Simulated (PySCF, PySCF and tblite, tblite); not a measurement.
# C₄H₃ClN₂OSi: telling isomers apart by computed NMR, part 4 of 4

PySCF and tblite. Atoms count from 0. Earlier steps stand in the parts before.

## (22) Shieldings, isomer C, conformer 2: X3LYP/pcSseg-1 in benzene

What the job is given:

```
{"job": {"xc": "X3LYP", "basis": "pcSseg-1", "solvent": "benzene", "kind": "nmr", "pop": false}, "charge": 0, "multiplicity": 1}
N     -3.440493     1.785150     0.964909
C     -2.444887     1.233265     0.826893
C     -1.231824     0.552705     0.686670
O     -0.580361     0.468107    -0.499836
C      0.527558    -0.245036    -0.263833
Si     1.743285    -0.609857    -1.660518
N      0.634090    -0.621715     0.979636
C     -0.458343    -0.136190     1.609357
Cl    -0.761546    -0.372512     3.252540
H      1.822632    -2.061151    -1.797214
H      3.025051    -0.021667    -1.283268
H      1.166037     0.028214    -2.841363
```

The log of the run:

```text
coarse grid: 12664 points
cycle   1  E = -1088.1869195811  dE =  1.743e+00  |g| = 6.570e-01  |ddm| = 3.705e+00
cycle   2  E = -1087.9204630116  dE =  2.665e-01  |g| = 1.292e+00  |ddm| = 1.781e+00
cycle   3  E = -1088.2726818984  dE = -3.522e-01  |g| = 1.805e-01  |ddm| = 1.262e+00
cycle   4  E = -1088.2777671249  dE = -5.085e-03  |g| = 9.151e-02  |ddm| = 1.778e-01
cycle   5  E = -1088.2794182659  dE = -1.651e-03  |g| = 1.726e-02  |ddm| = 7.623e-02
cycle   6  E = -1088.2794628011  dE = -4.454e-05  |g| = 9.084e-03  |ddm| = 1.930e-02
cycle   7  E = -1088.2794798570  dE = -1.706e-05  |g| = 2.354e-03  |ddm| = 8.409e-03
cycle   8  E = -1088.2794809615  dE = -1.104e-06  |g| = 5.781e-04  |ddm| = 2.179e-03
final grid: 117816 points
cycle   9  E = -1088.3473801392  dE = -2.166e-05  |g| = 4.034e-03  |ddm| = 1.873e-02
cycle  10  E = -1088.3473745521  dE =  5.587e-06  |g| = 6.714e-03  |ddm| = 7.910e-03
cycle  11  E = -1088.3473831525  dE = -8.600e-06  |g| = 1.094e-03  |ddm| = 5.127e-03
cycle  12  E = -1088.3473834197  dE = -2.672e-07  |g| = 2.090e-04  |ddm| = 1.163e-03
cycle  13  E = -1088.3473834284  dE = -8.749e-09  |g| = 7.150e-05  |ddm| = 2.247e-04
cycle  14  E = -1088.3473834294  dE = -9.727e-10  |g| = 2.760e-05  |ddm| = 6.860e-05
converged SCF energy = -1088.3473834294

GIAO shielding tensors (ppm)
atom      isotropic    diamagn.    paramagn.     s11        s22        s33       span
  0 N      -76.897     341.992    -418.889   -254.344   -162.120    185.773    440.117
  1 C       68.265     256.755    -188.490    -44.138    -41.163    290.096    334.234
  2 C       50.284     254.506    -204.222    -26.099     66.712    110.238    136.337
  3 O      -24.631     400.592    -425.223   -167.819    -85.707    179.631    347.450
  4 C        8.645     255.116    -246.471    -65.700      7.795     83.840    149.540
  5 Si     420.804     879.189    -458.385    409.451    411.216    441.746     32.295
  6 N      -64.714     331.319    -396.034   -248.207   -134.339    188.403    436.610
  7 C       20.352     253.670    -233.319    -56.979     36.782     81.252    138.231
  8 Cl     733.767    1145.192    -411.425    509.328    747.897    944.077    434.749
  9 H       27.349      27.899      -0.550     24.042     25.774     32.231      8.189
 10 H       27.349      27.899      -0.551     24.042     25.773     32.231      8.188
 11 H       27.468      28.486      -1.018     23.654     26.806     31.944      8.291
```

Run time: 34 s. Hardware: 1 thread of Intel Xeon Platinum 8259CL at 2.50GHz, shared host.

Key values: HOMO -7.54 eV, LUMO -2.12 eV; dipole 4.50 D.

## (23) Single-point energy, isomer C, conformer 2: TPSS/6-31+G* in benzene

Changed since step 22:

```diff
@@ -1,2 +1,2 @@
-{"job": {"xc": "X3LYP", "basis": "pcSseg-1", "solvent": "benzene", "kind": "nmr", "pop": false}, "charge": 0, "multiplicity": 1}
+{"job": {"xc": "TPSS", "basis": "6-31+G*", "solvent": "benzene", "kind": "sp"}, "charge": 0, "multiplicity": 1}
 N     -3.440493     1.785150     0.964909
```

The log of the run:

```text
coarse grid: 56288 points
cycle   1  E = -1088.5999474984  dE =  1.562e+00  |g| = 5.921e-01  |ddm| = 1.100e+01
cycle   2  E = -1088.2318305358  dE =  3.681e-01  |g| = 1.383e+00  |ddm| = 4.351e+00
cycle   3  E = -1088.6585513719  dE = -4.267e-01  |g| = 2.686e-01  |ddm| = 2.933e+00
cycle   4  E = -1088.6729786124  dE = -1.443e-02  |g| = 1.134e-01  |ddm| = 7.459e-01
cycle   5  E = -1088.6756095506  dE = -2.631e-03  |g| = 2.593e-02  |ddm| = 2.058e-01
cycle   6  E = -1088.6757026290  dE = -9.308e-05  |g| = 1.735e-02  |ddm| = 7.349e-02
cycle   7  E = -1088.6757753153  dE = -7.269e-05  |g| = 4.107e-03  |ddm| = 4.872e-02
cycle   8  E = -1088.6757790982  dE = -3.783e-06  |g| = 1.295e-03  |ddm| = 1.424e-02
final grid: 117816 points
cycle   9  E = -1088.6759320002  dE =  1.545e-06  |g| = 2.789e-03  |ddm| = 1.790e-02
cycle  10  E = -1088.6759229597  dE =  9.041e-06  |g| = 6.553e-03  |ddm| = 2.461e-02
cycle  11  E = -1088.6759339500  dE = -1.099e-05  |g| = 4.120e-04  |ddm| = 1.750e-02
cycle  12  E = -1088.6759339910  dE = -4.102e-08  |g| = 1.243e-04  |ddm| = 1.070e-03
cycle  13  E = -1088.6759339946  dE = -3.528e-09  |g| = 1.963e-05  |ddm| = 3.285e-04
cycle  14  E = -1088.6759339947  dE = -7.867e-11  |g| = 8.681e-06  |ddm| = 7.609e-05
converged SCF energy = -1088.6759339947
```

It took 28 s on 1 thread of Intel Xeon Platinum 8259CL at 2.50GHz, shared host.

Key values: HOMO -6.65 eV, LUMO -2.75 eV; dipole 4.55 D.

## (24) Boltzmann average, isomer C: properties at X3LYP/pcSseg-1 in benzene

What the job is given:

```
{"job": {"study": "conf", "smiles": "N#Cc1oc([SiH3])nc1Cl", "search": {"seed": 9775, "n_embed": 45, "ff_keep": 10, "window": 2.5, "nmax": 4, "temps": [250, 298.15, 350], "t_ref": 298.15, "order": 0.001}, "level": {"nmr": {"xc": "X3LYP", "basis": "pcSseg-1", "solvent": "benzene"}, "sp": {"xc": "TPSS", "basis": "6-31+G*", "solvent": "benzene"}, "change": "X3LYP/pcSseg-1; solvent benzene; energies TPSS/6-31+G*"}, "kind": "conf"}, "charge": 0, "multiplicity": 1}
N     -3.765401     1.269518    -0.415540
C     -2.740180     0.790666    -0.229696
C     -1.504425     0.183073     0.010755
O     -0.331705     0.742508    -0.380486
C      0.629507    -0.103026     0.010249
Si     2.443479     0.283306    -0.339471
N      0.163068    -1.156839     0.619464
C     -1.180521    -1.010382     0.638108
Cl    -2.226216    -2.138995     1.331553
H      3.218131    -0.775528     0.291034
H      2.702949     1.604278     0.232454
H      2.592512     0.310733    -1.794452
```

The log of the run:

```text
conformer  sym    E(xTB)   E(DFT)   G(298.15 K)  weight  dipole/D
    1     C1      0.000    0.000    0.000   0.7305    4.544
    2     Cs      0.008    0.101    0.591   0.2695    4.545

mean shielding (ppm) by class
class atoms           250 K   298.15 K      350 K
  0 N  0            -77.476     -77.47    -77.466
  1 C  1             68.254     68.254     68.254
  2 C  2             49.418     49.426     49.433
  3 O  3            -21.006    -21.041    -21.067
  4 C  4              8.401      8.403      8.405
  5 Si 5            420.378    420.382    420.385
  6 N  6            -64.987    -64.985    -64.983
  7 C  7             20.744      20.74     20.737
  8 Cl 8            734.411    734.404      734.4
  9 H  9,10,11       27.378     27.378     27.378
```

Against the first level, at 298 K (shieldings, ppm; largest changes first):

```csv
atoms,PBE0/pcSseg-1,X3LYP/pcSseg-1 in benzene,change
Cl8,750,734,-16
Si5,431.0,420.4,-10.6
C4,17.5,8.4,-9.1
C7,29.0,20.7,-8.2
C2,54.8,49.4,-5.4
N0,-82.7,-77.5,+5.3
C1,73.5,68.3,-5.3
N6,-61.4,-65.0,-3.6
O3,-18.3,-21.0,-2.7
"H9, H10, H11",27.21,27.38,+0.16
```

Weights: from PBE0/pcSseg-1 energies 1: 72 %, 2: 28 %; from TPSS/6-31+G* in benzene energies 1: 73 %, 2: 27 % (with a dispersion term where the level has one and the same thermal terms, so they don't follow from the SCF energies alone).

## (25) Assigning the signals

What the job is given:

```
{"job": {"study": "set", "relation": "regioisomers", "members": [{"smiles": "[N:1]#[C:2][c:3]1[o:4][c:5]([Cl:6])[n:7][c:8]1[SiH3:9]"}, {"smiles": "[N:1]#[C:2][c:3]1[n:4][c:5]([Cl:6])[o:7][c:8]1[SiH3:9]"}, {"smiles": "[N:1]#[C:2][c:3]1[o:4][c:5]([SiH3:6])[n:7][c:8]1[Cl:9]"}, {"smiles": "[N:1]#[C:2][c:3]1[n:4][c:5]([SiH3:6])[c:7]([Cl:8])[o:9]1"}, {"smiles": "[N:1]#[C:2][c:3]1[n:4][c:5]([SiH3:6])[o:7][c:8]1[Cl:9]"}], "charge": 0, "search": {"seed": 9775, "n_embed": 45, "ff_keep": 10, "window": 2.5, "nmax": 4, "temps": [250, 298.15, 350], "t_ref": 298.15, "order": 0.001}, "level": {"nmr": {"xc": "PBE0", "basis": "pcSseg-1"}}, "dp4": {"C": [2.5, 10], "H": [0.2, 10]}, "second_levels": [{"nmr": {"xc": "X3LYP", "basis": "pcSseg-1", "solvent": "benzene"}, "wide": true, "sp": {"xc": "TPSS", "basis": "6-31+G*", "solvent": "benzene"}, "change": "X3LYP/pcSseg-1; solvent benzene; energies TPSS/6-31+G*"}], "kind": "set"}, "charge": 0, "multiplicity": 1}
N     -0.523664     3.185802    -0.367176
C     -0.012336     2.163159    -0.279216
C      0.564203     0.893701    -0.165042
O      1.915744     0.712254    -0.259527
C      2.069315    -0.606602    -0.102067
Cl     3.622816    -1.243517    -0.153808
N      0.971551    -1.264426     0.078763
C     -0.027533    -0.331992     0.045442
Si    -1.839048    -0.805629     0.258291
H     -1.858995    -2.197247     0.688120
H     -2.394974     0.104130     1.259584
H     -2.486713    -0.611496    -1.039122
```

The log of the run:

```text
isomer  G rel   conformers  SMILES
A     1.301      2   N#Cc1oc(Cl)nc1[SiH3]
B     0.032      1   N#Cc1nc(Cl)oc1[SiH3]
C     0.000      2   N#Cc1oc([SiH3])nc1Cl
D     4.867      1   N#Cc1nc([SiH3])c(Cl)o1
E     0.568      2   N#Cc1nc([SiH3])oc1Cl

signals of isomer C at the second level: probabilities [0.0, 0.05449, 0.94551, 0.0, 0.0]
```

The 5 candidates (regioisomers), with energies and dipoles from their ensembles above, at 298 K; shieldings at PBE0/pcSseg-1:

```csv
isomer,SMILES,conformers,ΔE,ΔG,μ rms (D)
A,N#Cc1oc(Cl)nc1[SiH3],2,1.22,1.30,2.26
B,N#Cc1nc(Cl)oc1[SiH3],1,0.00,0.03,4.35
C,N#Cc1oc([SiH3])nc1Cl,2,0.59,0.00,4.02
D,N#Cc1nc([SiH3])c(Cl)o1,1,4.67,4.87,4.24
E,N#Cc1nc([SiH3])oc1Cl,2,0.91,0.57,4.87
```

Energies in kcal/mol.

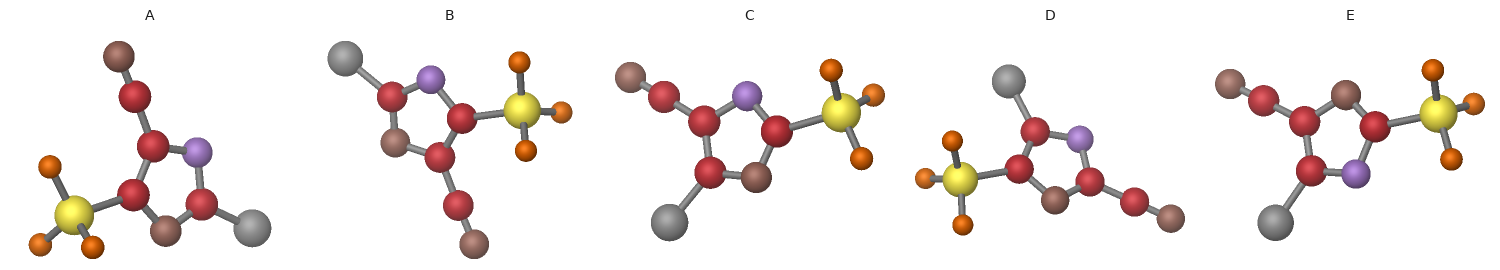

The leading conformer of each candidate.

The signals of isomer C, computed at a second level (X3LYP/pcSseg-1 in benzene), stand in for a spectrum. The test takes 4 C values. Each candidate's shieldings are matched to them as sorted lists by a straight-line fit, or by a shift alone where signals are few or close (slope 1; a small slope inflates the errors), and the errors are weighed by Student-t tails (C: width 2.5 ppm).

```csv
candidate,C slope,C mean error,C largest,P(C),P(all)
A,0.75,6.5,8.9,0.0,0.0
B,0.86,2.0,3.2,5.4,5.4
C,0.93,0.4,0.8,94.6,94.6
D,0.64,7.6,11.3,0.0,0.0
E,0.95,5.9,9.6,0.0,0.0
```

Errors in ppm, probabilities in per cent.

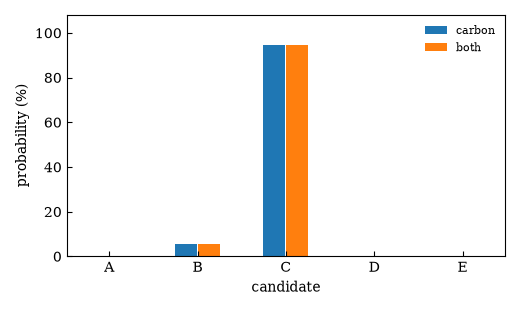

Probabilities for the signals of isomer C.

## (26) Outcome

This closing draws on all 4 parts.

| quantity | value |
| --- | --- |
| conformers, isomer A | 2; the first in weight is no. 2 (Cs), 68 % at 298 K |
| root-mean-square dipole, isomer A | 2.26 D |
| averaged ¹³C shifts, isomer A (PBE0/pcSseg-1) | 160.0, 158.2, 140.5, 114.6 ppm |
| averaged ¹H shifts, isomer A (PBE0/pcSseg-1) | 4.54 ppm |
| averaged ²⁹Si shifts, isomer A (PBE0/pcSseg-1) | -83.0 ppm |
| conformers, isomer B | 1; the first in weight is no. 1 (C1), 100 % at 298 K |
| root-mean-square dipole, isomer B | 4.35 D |
| averaged ¹³C shifts, isomer B (PBE0/pcSseg-1) | 167.1, 161.6, 135.0, 117.1 ppm |
| averaged ¹H shifts, isomer B (PBE0/pcSseg-1) | 4.57 ppm |
| averaged ²⁹Si shifts, isomer B (PBE0/pcSseg-1) | -85.9 ppm |
| conformers, isomer C | 2; the first in weight is no. 1 (C1), 72 % at 298 K |
| root-mean-square dipole, isomer C | 4.02 D |
| averaged ¹³C shifts, isomer C (PBE0/pcSseg-1) | 169.5, 158.0, 132.1, 113.4 ppm |
| averaged ¹H shifts, isomer C (PBE0/pcSseg-1) | 4.50 ppm |
| averaged ²⁹Si shifts, isomer C (PBE0/pcSseg-1) | -81.8 ppm |
| conformers, isomer D | 1; the first in weight is no. 1 (Cs), 100 % at 298 K |
| root-mean-square dipole, isomer D | 4.24 D |
| averaged ¹³C shifts, isomer D (PBE0/pcSseg-1) | 158.9, 142.4, 137.3, 114.1 ppm |
| averaged ¹H shifts, isomer D (PBE0/pcSseg-1) | 4.54 ppm |
| averaged ²⁹Si shifts, isomer D (PBE0/pcSseg-1) | -81.6 ppm |
| conformers, isomer E | 2; the first in weight is no. 1 (C1), 57 % at 298 K |
| root-mean-square dipole, isomer E | 4.87 D |
| averaged ¹³C shifts, isomer E (PBE0/pcSseg-1) | 165.5, 162.2, 119.6, 115.8 ppm |
| averaged ¹H shifts, isomer E (PBE0/pcSseg-1) | 4.48 ppm |
| averaged ²⁹Si shifts, isomer E (PBE0/pcSseg-1) | -82.8 ppm |
| lowest in free energy | B, C, within 0.5 kcal/mol of one another |
| signals of C (X3LYP/pcSseg-1 in benzene) | best fit C, 95 % |

In words: At 298 K conformer 2 holds 68 % of the ensemble for isomer A (73 % at 250 K, 63 % at 350 K). Among conformers of isomer A over 5 %, C4 differs by 0.7 ppm, while the average moves by 0.1 ppm from 250 to 350 K. Conformer 1 of isomer A (32 % of the weight) has an imaginary mode: no true minimum, yet counted in the averages. The search found one conformer for isomer B in the window, so the averages are its own values. Conformer 1 of isomer B (100 % of the weight) has an imaginary mode: no true minimum, yet counted in the averages. Conformer 1 leads for isomer C with 72 % at 298 K, and its share goes from 73 % at 250 K to 72 % at 350 K. Among conformers of isomer C over 5 %, C2 differs by 1.1 ppm, while the average moves by 0.0 ppm from 250 to 350 K. The search found one conformer for isomer D in the window, so the averages are its own values. At 298 K conformer 1 holds 57 % of the ensemble for isomer E (56 % at 250 K, 59 % at 350 K). It is not the lowest in DFT energy (no. 2 is): its mirror image counts too, which doubles its weight. Among conformers of isomer E over 5 %, C7 differs by 1.1 ppm, while the average moves by 0.0 ppm from 250 to 350 K. Conformer 1 of isomer E (57 % of the weight) has an imaginary mode: no true minimum, yet counted in the averages. Going from PBE0/pcSseg-1 to X3LYP/pcSseg-1 in benzene moves Cl8 of isomer C most, by 16 ppm of raw shielding; the energies behind both averages, dispersion terms included where typed, rank the same conformer first. The test names the right isomer, C, with 95 %. The stand-in spectrum is computed, so it shares geometries and errors with the candidates; a measured one would test harder.
